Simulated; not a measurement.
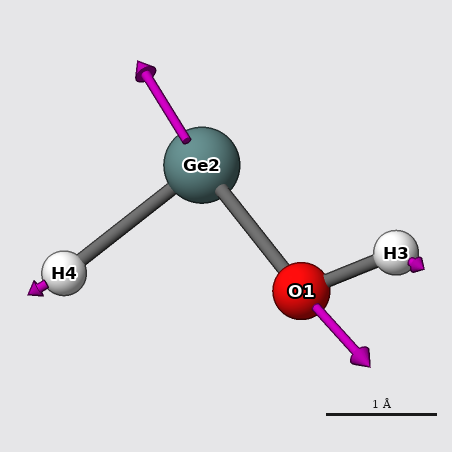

Arrows show the forces on the atoms, 3 Å of arrow for 1 eV/Å; forces under a tenth of the largest aren't drawn. Level of theory: B3LYP-D4/def2-TZVPP.

Question: On which atom is the force largest, and how large is it?

Answer: On Ge2: 0.35 eV/Å.

Question: Along which bond is the force strongest?

Answer: O1–Ge2, now 1.791 Å: the forces push its atoms apart, so a first step downhill lengthens it.

List the force components in the frame of the picture (x right, y up, z towards the viewer), in eV/Å.

| atom | Fx | Fy | Fz |
| --- | --- | --- | --- |
| O1 | 0.17 | −0.18 | 0.18 |
| Ge2 | −0.15 | 0.25 | −0.20 |
| H3 | 0.04 | −0.03 | 0.03 |
| H4 | −0.06 | −0.04 | −0.01 |

Time and hardware: the B3LYP-D4/def2-TZVPP single point behind this (4 atoms in its input) needed 1.2 s of wall time on 2 threads of AMD EPYC 7R13. The host was shared, so the time is rough. The program was a development build.
